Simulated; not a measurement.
# Stack of 1T-MnCl2 under 1T-ZrS2, unshifted in a perpendicular field, part 2 of 3

What dipole does a perpendicular field induce in the stack of 1T-MnCl2 under 1T-ZrS2, unshifted, and does the gap follow? A positive field points along +c.

Plane-wave DFT, PBE-D3(BJ), built-in PAW (the session's first sound run).

So far. Step 2 (Relaxing the slab): The lattice constant a goes from 3.700 to 3.649 Å.

### 3. Single point, field 0

A sawtooth potential applies the field, turning back in the middle of the vacuum. With the dipole correction the typed value is the field outside the slab. The induced dipole is small, so the SCF threshold is tight.

The cell differs from the one that the last finished run ended in (c 40.119 → 26.670 Å).

Input file input.yaml:

```yaml
crystal:
  lattice:
    - [3.6491990364, 0.0, 0.0]
    - [-1.8245995182, 3.160299069, 0.0]
    - [0.0, 0.0, 26.6704307057]
  atoms:
    - { symbol: Cl, position: [0.6666666667, 0.3333333333, 0.3374523681], spin: 0.12 }
    - { symbol: Mn, position: [0.0, 0.0, 0.390097096], spin: 4.36 }
    - { symbol: Cl, position: [0.3333333333, 0.6666666667, 0.4423261998], spin: 0.12 }
    - { symbol: S, position: [0.6666666667, 0.3333333333, 0.5533361075] }
    - { symbol: Zr, position: [0.0, 0.0, 0.6078768557] }
    - { symbol: S, position: [0.3333333333, 0.6666666667, 0.6625476319] }
magnetization:
  spin_polarized: true
kpoints:
  mp_grid: { grid: [18, 18, 1] }
  band_path:
    path: [[0, 0, 0], [0.5, 0, 0], [0.33333333, 0.33333333, 0], [0, 0, 0]]
    npoints: 16
hamiltonian:
  xc: pbe
  dispersion: d3bj
scf:
  occupations: { method: fermi_dirac, width: 0.05 }
  convergence: { dr2_threshold: 1.0e-10 }
efield:
  axis: 3
  dipole_correction: true
  ramp_position: 0.97
  ramp_width: 0.06
  amplitude: 0
output:
  dos: { projected: true, e_range: [-6, 5] }
  bader: true
  write_potential: true
  write_density: true
  volumetric_format: npy
  elf: true
```

Command:

```
dft run input.yaml --threads 4 --pin off --max-ram 6144MiB --backend cpu --events-out ev --progress --plain --runs-dir out
```

Numbers of over 12 decimals in the logs are rounded to 6 here.

Output:

```text
[...]
Crystal: 6 atoms, lattice volume = 307.578 Å³
Basis set: ecut = 420 eV, 5933 PW (Γ)
Bands: 35, of which v1, the nominal top of the filled ones, is band 27 counted from 1 (26 counted from 0)
Symmetry: 6 space group operations
k-points: 37 of 324 (time reversal used)
[...]
Starting moments: Σ|m| = 4.6 μB on 3 of 6 sites
[...]
SCF iter   1: F=—  HF=-12054.731270 eV  |F-HF|=—  |Δ(HF+E_count)|=         —  Δρ=1.89e-2 (↑1.89e-2 ↓1.45e-2)  dr2=3.96e0  dr2_m=2.94e-1  M=4.841 μB ∫|m|=4.842 μB  β_m=1.00  ethr=3.10e-3  p=0.000 e·Å  D=4.24e-9 V/Å  ΔV_dip=-0.00 eV  dr2_dipole=3.14e-1  V_vac-E_F(+/−)=6.04/6.04 eV  ⟨swp⟩=8.8  Hψ=12200  notcnv=0
[...]
efield: sawtooth ramp at fractional position 0.9700 (set: `efield.ramp_position`, or a place that a band, a saddle search or an elastic batch's reference lends), width 0.0600; the density the first Hamiltonian is built on has a dipole p = 0.000 e·Å; the dipole correction subtracts the counter field D = 4.24e-9 V/Å, which shifts the + side's vacuum level by -0.00 eV against the − side's; the planar-averaged density in the ramp window peaks in size at 5.8e-8 e/Å³
[...]
SCF iter   2: F=—  HF=-12054.733914 eV  |F-HF|=—  |Δ(HF+E_count)|=   2.64e-3  Δρ=8.27e-3 (↑8.27e-3 ↓7.99e-3)  dr2=1.21e0  dr2_m=2.10e-3  M=4.927 μB ∫|m|=4.930 μB  β_m=0.40  ethr=3.10e-3  p=0.017 e·Å  D=9.83e-3 V/Å  ΔV_dip=-0.26 eV  dr2_dipole=1.01e-1  V_vac-E_F(+/−)=5.62/5.88 eV  ⟨swp⟩=2.0  Hψ=4681  notcnv=0  defer=115
density mixer auto → msr1: a metal under ldos (density of states about μ 0.62 of a free-electron gas's, 34 screened modes)
SCF iter   3: F=—  HF=-12055.064400 eV  |F-HF|=—  |Δ(HF+E_count)|=   3.30e-1  Δρ=5.69e-3 (↑5.02e-3 ↓5.69e-3)  dr2=1.51e-1  dr2_m=4.60e-2  M=4.984 μB ∫|m|=4.986 μB  β_m=0.67  ethr=2.29e-3  p=0.032 e·Å  D=1.87e-2 V/Å  ΔV_dip=-0.50 eV  dr2_dipole=2.44e-2  V_vac-E_F(+/−)=5.39/5.89 eV  ⟨swp⟩=2.3  Hψ=4323  notcnv=0  defer=115
[...]
SCF iter  17: F=-12055.193862 eV  HF=-12055.193862 eV  |F-HF|=1.64e-11  |Δ(HF+E_count)|=  7.28e-12  Δρ=4.88e-8 (↑4.88e-8 ↓4.45e-8)  dr2=2.46e-11  dr2_m=4.66e-12  M=5.000 μB ∫|m|=5.000 μB  ethr=1.00e-12  p=-0.005 e·Å  D=-3.16e-3 V/Å  ΔV_dip=0.08 eV  dr2_dipole=2.54e-12  V_vac-E_F(+/−)=5.82/5.73 eV  ⟨swp⟩=10.1  Hψ=8014  notcnv=0
SCF 1 converged in 17 iterations: F = -12055.193862 eV  dr2 = 2.46e-11
[...]
NSCF: frozen V_eff on 49 k-points
efield: sawtooth ramp at fractional position 0.9700 (kept from the solve that this one continues, or follows in the run), width 0.0600; the density the first Hamiltonian is built on has a dipole p = -0.005 e·Å; the dipole correction subtracts the counter field D = -3.16e-3 V/Å, which shifts the + side's vacuum level by +0.08 eV against the − side's; the planar-averaged density in the ramp window peaks in size at 5.6e-8 e/Å³
SCF converged after 17 iterations
Magnetization: 5.0000 μB (29.0000 up, 24.0000 down)
Absolute magnetization: 5.0004 μB (∫|ρ↑−ρ↓|, with the PAW one-centre terms)
[...]
Per-site moments (μB) at R_I (Å): [(0.120174, 1.044388), (4.360086, 1.041859), (0.119653, 1.041859), (0.000588815, 1.056098), (0.00163307, 1.056098), (0.000485164, 1.056912)]
Free energy (F): -12055.193862 eV
[...]
Internal energy: -12055.193859 eV  (E = F + TS)
E sigma→0 (E₀):  -12055.193860 eV
Entropy (-TS):   -0.000003 eV (-0.001 meV/atom)
Fermi energy:    -0.327099 eV
Dipole field:    D = -0.003155 V/Å  (p = -0.005363 e·Å, saw-weighted, corrected)
Work function:   Φ+ = 5.8167 eV   Φ− = 5.7326 eV
Levels:          The Fermi level and band energies are counted from a zero that moves with the ramp; work functions are not
[...]
--- Band table (eV; the first three rows and the last of 74) ---
  k-point 0 ↑: bands = [... 23 lower, -2.5283, -1.6690, -0.9516, -0.9516, -0.8530, -0.8530, 0.7542, 0.7542, ... 4 higher]
  k-point 1 ↑: bands = [... 23 lower, -2.4697, -1.6031, -1.1709, -1.0464, -0.9202, -0.8718, 0.7995, 0.8745, ... 4 higher]
  k-point 2 ↑: bands = [... 23 lower, -2.3732, -1.7076, -1.4725, -1.2695, -1.0490, -0.9107, 0.8235, 1.1586, ... 4 higher]
  k-point 36 ↓: bands = [... 23 lower, -2.5149, 1.4380, 1.5143, 1.6194, 1.6202, 2.1732, 2.2346, 2.3362, ... 4 higher]
--- Bader charges: 6 sites ---
  site symbol  charge [e]  shift [e]    m [muB]
     0     Cl     -0.6712     0.0008     0.2204
     1     Mn      1.3421     0.0015     4.5552
     2     Cl     -0.6714     0.0008     0.2178
     3      S     -1.0376     0.0006     0.0032
     4     Zr      2.0775     0.0012     0.0023
     5      S     -1.0394     0.0006     0.0011
  estimated error of the sums over rays = 7.5e-4 e
```

Elapsed: 57 s, on 4 threads of Arm Neoverse V2, shared host; peak memory 1.2 GiB.

In the SCF lines HF is the Harris–Foulkes energy and dr2 the Hartree energy of the density residual, in eV; the loop may stop once dr2 is under the threshold and the program's other checks hold. Hψ counts applications of the Hamiltonian.

This step gave:

```yaml
dipole_along_the_normal: -0.005363 e·Å
gap_along_the_path: 1.030 eV
step_between_the_vacuum_levels: 0.08414 eV
ionisation_energy_upper_face: 6.343 eV
electron_affinity_upper_face: 5.312 eV
ionisation_energy_lower_face: 6.258 eV
gap_the_smaller_of_path_and_mesh: 1.030 eV
```

Running mean over a fixed 2.5 Å (it still follows the layers) of the planar mean; the ramp of the sawtooth is left out. Table of electron's electrostatic potential energy less the Fermi level by z:

| z (Å) | electron's electrostatic potential energy less the Fermi level (eV) |
| --- | --- |
| 4 | 5.73 |
| 6 | 5.72 |
| 8 | 1.72 |
| 10 | -5.88 |
| 12 | -1.75 |
| 14 | 0.297 |
| 16 | -8.82 |
| 18 | -1.57 |
| 20 | 5.65 |
| 22 | 5.82 |

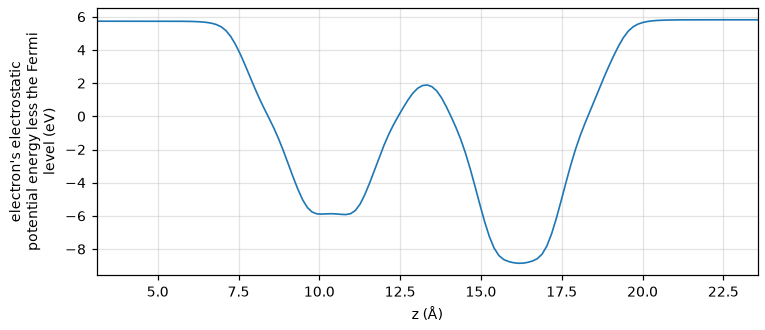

Electron's electrostatic potential energy less the Fermi level against z.

The density of states has structure finer than the step of the table below, so its rows give means over 0.5 eV, whole bins alone (the curve runs from -6 to 2.49 eV). Peaks (eV: height): total -5.17: 44.9, -4.43: 14.5, -3.63: 13.1, -3.08: 11.8, -2.97: 11.9, -2.50: 11.2, 2.08: 13.0; up -5.17: 43.5, -4.54: 9.29, -4.43: 12.7, -3.66: 7.79, -2.50: 8.91, -2.17: 8.32, -0.73: 8.11; down -3.90: 7.78, -3.52: 9.74, -3.08: 8.60, -2.72: 6.48, -2.64: 7.56, 1.50: 6.57, 2.08: 12.2.

Density of states against energy, zero at the Fermi level of the run, which the smearing sets inside the gap; means over each step; values in states/eV a cell:

| energy (eV) | total | up | down |
| --- | --- | --- | --- |
| -5.5 | 2.03 | 1.51 | 0.520 |
| -5.0 | 5.91 | 3.43 | 2.48 |
| -4.5 | 5.54 | 3.73 | 1.81 |
| -4.0 | 6.47 | 3.03 | 3.44 |
| -3.5 | 8.64 | 3.75 | 4.89 |
| -3.0 | 8.18 | 3.59 | 4.59 |
| -2.5 | 6.71 | 4.13 | 2.59 |
| -2.0 | 5.44 | 4.26 | 1.17 |
| -1.5 | 3.23 | 1.61 | 1.62 |
| -1.0 | 3.51 | 2.63 | 0.874 |
| -0.5 | 1.95 | 1.92 | 0.0336 |
| 0.0 | 0 | 0 | 0 |
| 0.5 | 0.541 | 0.270 | 0.271 |
| 1.0 | 2.27 | 1.01 | 1.27 |
| 1.5 | 4.22 | 0.956 | 3.26 |
| 2.0 | 4.96 | 0.734 | 4.22 |

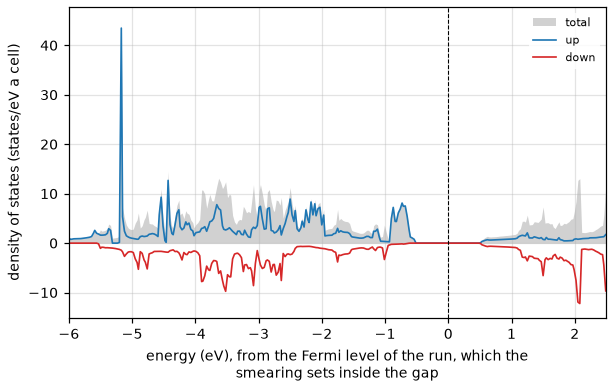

Density of states against energy. Down spins are drawn negative.

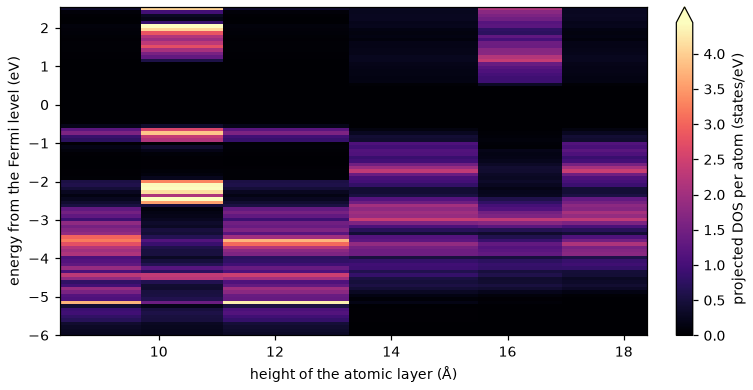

Projected DOS per atom over height of the atomic layer and energy from the Fermi level. Layers: Cl Mn Cl S Zr S from below.

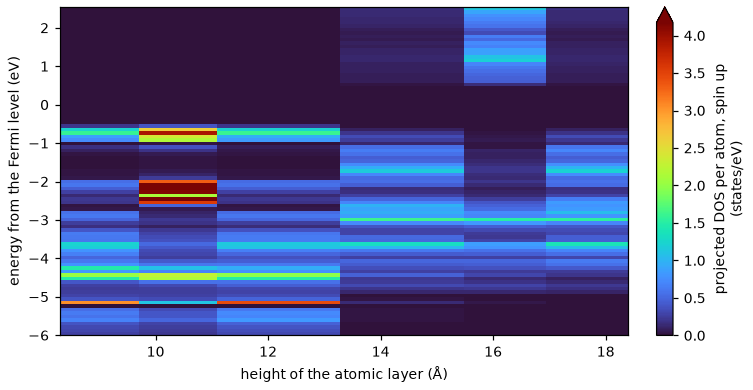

Projected DOS per atom, spin up over height of the atomic layer and energy from the Fermi level. Layers: Cl Mn Cl S Zr S from below.

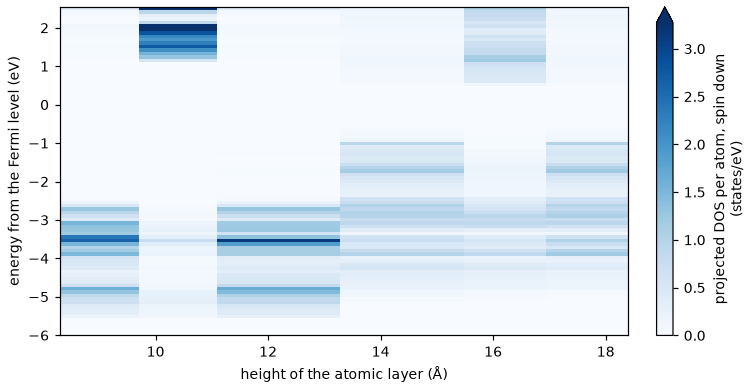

Projected DOS per atom, spin down over height of the atomic layer and energy from the Fermi level. Layers: Cl Mn Cl S Zr S from below.

Deep bands are left out, so band numbers here count from the lowest band kept and differ from the log's. Electronic bands along the path, in eV, zero at the Fermi level of the run, which the smearing sets inside the gap; # counts the bands kept:

```
point  up #14  up #16  up #17  up #18  down #11  down #12  down #13  down #14
    Γ   -0.62   -0.53   -0.53    1.08     -0.61     -0.61      1.08      1.08
    M   -1.77   -0.67   -0.61    0.50     -1.75     -1.54      0.51      1.14
    K   -2.11   -0.87   -0.83    1.83     -2.43     -2.19      1.77      1.84
    Γ   -0.62   -0.53   -0.53    1.08     -0.61     -0.61      1.08      1.08
```

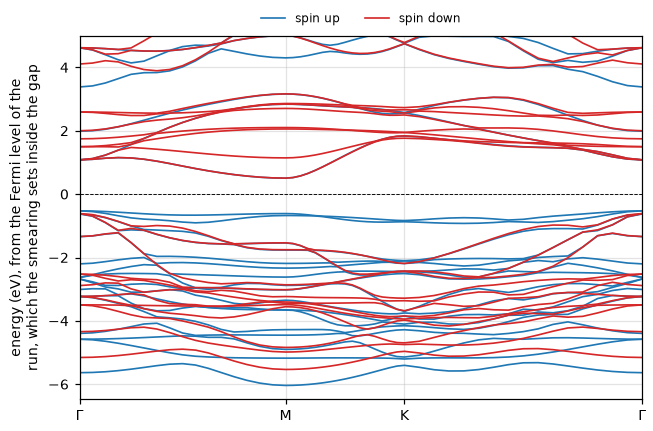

Electronic bands along the path; the two colours are the two spins.

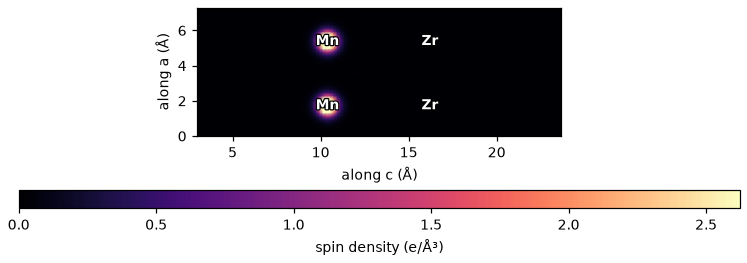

Spin density in the ca plane at fractional y = 0.000, with atoms of Mn and Zr within 0.2 Å of it. The map starts off the cell's origin, so that atoms lie inside it. The far vacuum is left out of the map.

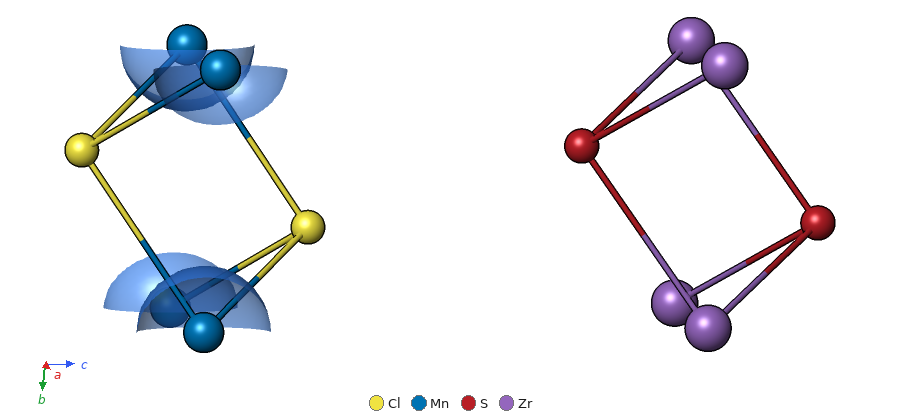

Surface of spin density = 0.51 e/Å³, which holds about 70 % of the integral of its size.

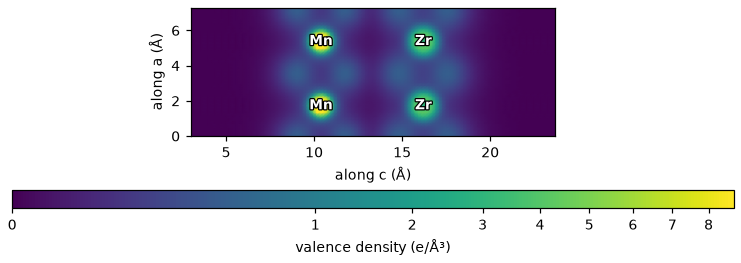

Valence density in the ca plane at fractional y = 0.000, with atoms of Mn and Zr within 0.2 Å of it. It is the smooth field of the valence electrons, not physical close to the nuclei. The map starts off the cell's origin, so that atoms lie inside it. The colour scale is stretched toward low values. The far vacuum is left out of the map.

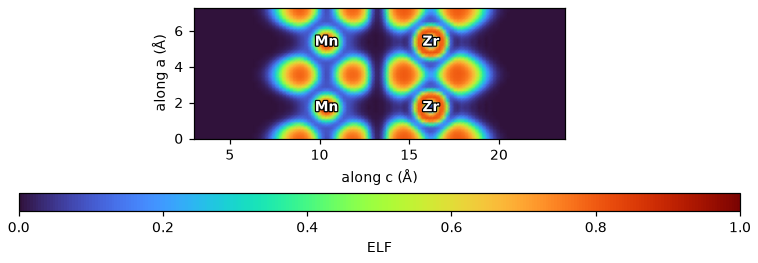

ELF in the ca plane at fractional y = 0.000, with atoms of Mn and Zr within 0.2 Å of it. It is the smooth field of the valence electrons, not physical close to the nuclei. The map starts off the cell's origin, so that atoms lie inside it. The far vacuum is left out of the map.

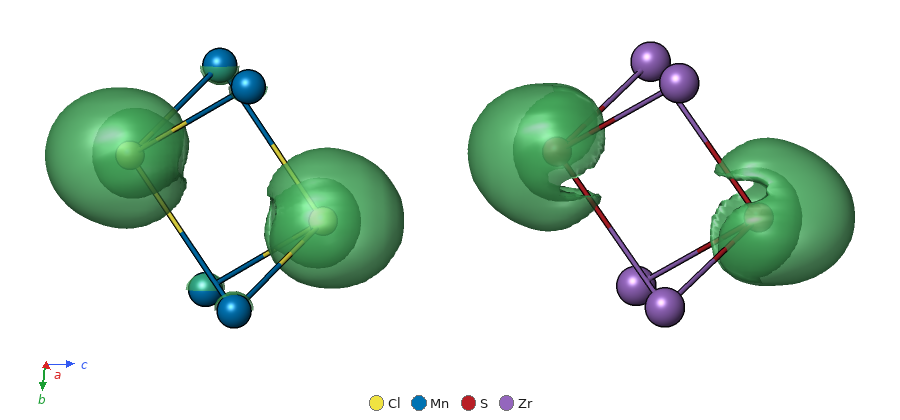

Surface of ELF = 0.84.

The gap is 1.03 eV, with the valence edge 6.34 eV and the conduction edge 5.31 eV under the upper vacuum level.

### 4. Single point, field 0.1 V/Å

Changes to input.yaml since step 3:

```diff
@@ -30,6 +30,4 @@
   ramp_width: 0.06
-  amplitude: 0
+  amplitude: 0.1
 output:
-  dos: { projected: true, e_range: [-6, 5] }
-  bader: true
   write_potential: true
@@ -37,2 +35 @@
   volumetric_format: npy
-  elf: true
```

Output:

```text
[...]
Crystal: 6 atoms, lattice volume = 307.578 Å³
Basis set: ecut = 420 eV, 5933 PW (Γ)
Bands: 35, of which v1, the nominal top of the filled ones, is band 27 counted from 1 (26 counted from 0)
Symmetry: 6 space group operations
k-points: 37 of 324 (time reversal used)
[...]
Starting moments: Σ|m| = 4.6 μB on 3 of 6 sites
[...]
k-point 1 ↑: bands = [... 23 lower, -2.5304, -1.5327, -1.0949, -0.9852, -0.9784, -0.9170, 0.8789, 0.9539, ... 4 higher]
  k-point 2 ↑: bands = [... 23 lower, -2.4332, -1.6290, -1.4153, -1.1923, -1.0947, -0.9719, 0.9030, 1.2381, ... 4 higher]
  k-point 36 ↓: bands = [... 23 lower, -2.4355, 1.3785, 1.5557, 1.5581, 1.5898, 2.1893, 2.2368, 2.3496, ... 4 higher]
[key lines of the parts left out:]
SCF converged after 17 iterations
Magnetization: 5.0000 μB (29.0000 up, 24.0000 down)
Free energy (F): -12055.196117 eV
Fermi energy:    -0.305204 eV
Dipole field:    D = 0.029691 V/Å  (p = 0.050468 e·Å, saw-weighted, corrected)
```

It took 48 s on 4 threads; peak memory 1.2 GiB; 3.1 min of CPU time.

The dipole is 0.0505 e·Å, 0.0558 e·Å from its value without field, and the gap 1.105 eV.

### 5. Atoms held, field -0.1 V/Å

Changes to input.yaml since step 4:

```diff
@@ -30,3 +30,3 @@
   ramp_width: 0.06
-  amplitude: 0.1
+  amplitude: -0.1
 output:
```

Output:

```text
[...]
Crystal: 6 atoms, lattice volume = 307.578 Å³
Basis set: ecut = 420 eV, 5933 PW (Γ)
Bands: 35, of which v1, the nominal top of the filled ones, is band 27 counted from 1 (26 counted from 0)
Symmetry: 6 space group operations
k-points: 37 of 324 (time reversal used)
[...]
Starting moments: Σ|m| = 4.6 μB on 3 of 6 sites
[...]
k-point 1 ↑: bands = [... 23 lower, -2.4103, -1.6726, -1.2494, -1.1232, -0.8598, -0.8120, 0.7201, 0.7952, ... 4 higher]
  k-point 2 ↑: bands = [... 23 lower, -2.3147, -1.7863, -1.5361, -1.3480, -0.9962, -0.8491, 0.7441, 1.0793, ... 4 higher]
  k-point 36 ↓: bands = [... 23 lower, -2.5940, 1.4247, 1.5104, 1.6809, 1.6817, 2.1228, 2.1660, 2.3881, ... 4 higher]
[key lines of the parts left out:]
SCF converged after 17 iterations
Magnetization: 5.0000 μB (29.0000 up, 24.0000 down)
Free energy (F): -12055.197193 eV
Fermi energy:    -0.337464 eV
Dipole field:    D = -0.036060 V/Å  (p = -0.061294 e·Å, saw-weighted, corrected)
```

Wall time 49 s (4 threads); peak memory 1.2 GiB.

The dipole is -0.0613 e·Å, -0.0559 e·Å from its value without field, and the gap 0.895 eV.

### 6. Single point, field 0.2 V/Å

Changes to input.yaml since step 5:

```diff
@@ -30,3 +30,3 @@
   ramp_width: 0.06
-  amplitude: -0.1
+  amplitude: 0.2
 output:
```

Output:

```text
[...]
Crystal: 6 atoms, lattice volume = 307.578 Å³
Basis set: ecut = 420 eV, 5933 PW (Γ)
Bands: 35, of which v1, the nominal top of the filled ones, is band 27 counted from 1 (26 counted from 0)
Symmetry: 6 space group operations
k-points: 37 of 324 (time reversal used)
[...]
Starting moments: Σ|m| = 4.6 μB on 3 of 6 sites
[...]
k-point 1 ↑: bands = [... 23 lower, -2.5919, -1.4625, -1.0607, -1.0142, -0.9945, -0.8727, 0.9582, 1.0332, ... 4 higher]
  k-point 2 ↑: bands = [... 23 lower, -2.4942, -1.5510, -1.3751, -1.1230, -1.1229, -1.0259, 0.9823, 1.3174, ... 4 higher]
  k-point 36 ↓: bands = [... 23 lower, -2.3561, 1.3152, 1.4911, 1.4948, 1.6681, 2.1647, 2.1805, 2.4206, ... 4 higher]
[key lines of the parts left out:]
SCF converged after 16 iterations
Magnetization: 5.0000 μB (29.0000 up, 24.0000 down)
Free energy (F): -12055.203952 eV
Fermi energy:    -0.246985 eV
Dipole field:    D = 0.062500 V/Å  (p = 0.106237 e·Å, saw-weighted, corrected)
```

The job ended after 49 s (4 threads; peak memory 1.2 GiB; 3.2 min of CPU time).

The dipole is 0.106 e·Å, 0.112 e·Å from its value without field, and the gap 1.113 eV.

(Continued in part 3 of 3.)

[Logs are printed without paths, hosts, clocks, repeated set-up lines and the standing remarks that a program may print on its own settings, such as how far it seeks lower states.]

[Hosts, paths, dates, database ids (printed as entryN), source tags and the programs' standing remarks are cut or masked in the printed files.]

[Maps of the electrostatic potential energy from the program leave out the sawtooth potential of an applied field or a dipole correction, so their vacuum need not be flat; planar profiles and work functions include it.]
